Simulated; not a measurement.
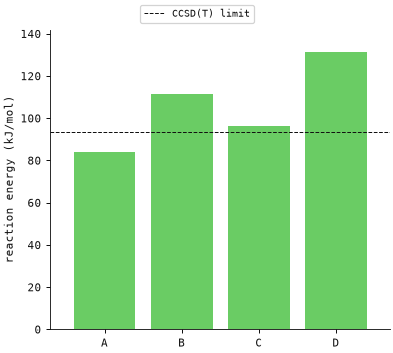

Electronic reaction energy of BSi₂H₄F (FB1[SiH2][SiH2]1) + CH₄ (C) → CH₇BSi₂ (CB1[SiH2][SiH2]1) + HF (F) (SMILES in brackets) at several levels (functionals in def2-TZVPP unless a basis is named), isolated molecules at PBE0-D4 triple-zeta geometries, minima by their frequencies, no zero-point or thermal terms. The line is frozen-core CCSD(T) at the basis limit (MP2 extrapolated from triple and quadruple zeta, plus CCSD(T) less MP2 in a smaller set). The distance of MP2/def2-QZVPP and CCSD(T)/def2-TZVPP to the limit includes basis error.

The letters stand for CCSD(T)/def2-TZVPP, HF/def2-QZVPP, MP2/def2-QZVPP and ωB97X-V. Which is which?

Answer. A: MP2/def2-QZVPP (83.8 kJ/mol); B: ωB97X-V (111.6 kJ/mol); C: CCSD(T)/def2-TZVPP (96.4 kJ/mol); D: HF/def2-QZVPP (131.5 kJ/mol).
